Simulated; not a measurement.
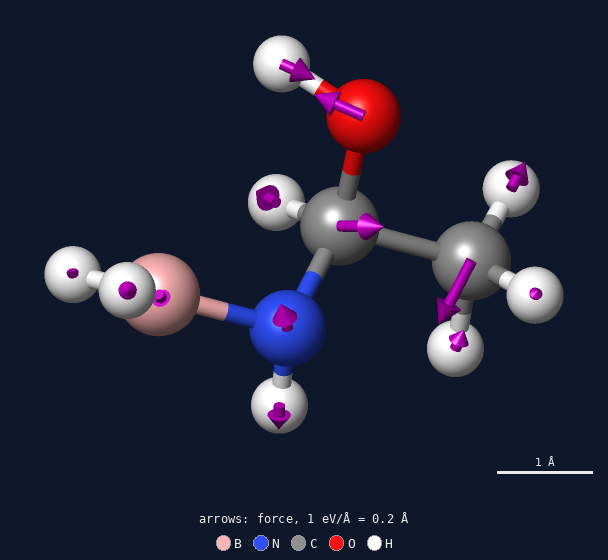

Starting geometry of C2H8BNO (coarse preliminary run) with the computed forces as purple arrows. The picture is a ball-and-stick view, seen from a free direction.

The start comes from a force field.

Method: RKS PBE-D4/def2-SVP.

The input:
```yaml
crystal:
  periodic: [false, false, false]
  atoms:
    - {symbol: B, position_ang: [-0.644300, 1.598200, 1.087400]}
    - {symbol: N, position_ang: [-0.454200, 0.138400, 0.909700]}
    - {symbol: C, position_ang: [0.179900, -0.145200, -0.384100]}
    - {symbol: C, position_ang: [0.350300, -1.647000, -0.591900]}
    - {symbol: O, position_ang: [1.529900, 0.343700, -0.372100]}
    - {symbol: H, position_ang: [-0.221300, 2.233000, 1.992100]}
    - {symbol: H, position_ang: [-1.335400, 2.232200, 0.301700]}
    - {symbol: H, position_ang: [-1.360500, -0.283300, 0.895000]}
    - {symbol: H, position_ang: [-0.364200, 0.304100, -1.180700]}
    - {symbol: H, position_ang: [0.805500, -1.878800, -1.517000]}
    - {symbol: H, position_ang: [0.812800, -2.144300, 0.268600]}
    - {symbol: H, position_ang: [-0.729500, -2.074000, -0.630000]}
    - {symbol: H, position_ang: [1.451500, 1.288300, -0.763900]}
basis:
  gaussian: {orbitals: def2-SVP}
hamiltonian: {xc: pbe, dispersion: d4}
relax: {f_tol: 0.03, max_steps: 200}
```

Launched with:
```bash
dft run in.yaml --threads 4 --pin off --events-out ev --progress --plain --max-ram 10444MiB
```

### Is this structure relaxed? If not, where do the atoms go?

It isn't relaxed: the largest force vector, on C4, is 3.85 eV/Å. The final displacements have little in common with the starting forces (cosine between the two patterns −0.05). Over 22 accepted moves (23 points after the start) the energy falls by 2.081 eV. Largest force component: 3.6 eV/Å at the start, 0.0069 eV/Å at the end. The line search rejected the trial step at point 18 of the run, counted from 0. H8 moves most after the best rigid fit: 1.79 Å. Largest moves by element: H 1.79 Å, N 0.45 Å, B 0.43 Å, O 0.40 Å, C 0.29 Å. Among the contacts that change: B1–N2 1.483 → 1.398 Å, C4–H12 1.162 → 1.106 Å, C3–H9 1.064 → 1.116 Å, C4–H10 1.057 → 1.107 Å. Bond angles that change, for instance: B1–N2–C3 110.6° → 127.4°, B1–N2–H8 107.5° → 120.3°, H6–B1–H7 114.5° → 122.3°. Among other motions, groups turn about C3–O5 by about 30°. Cost: 26 s on 4 threads of Arm Neoverse V2, with other jobs on the host.
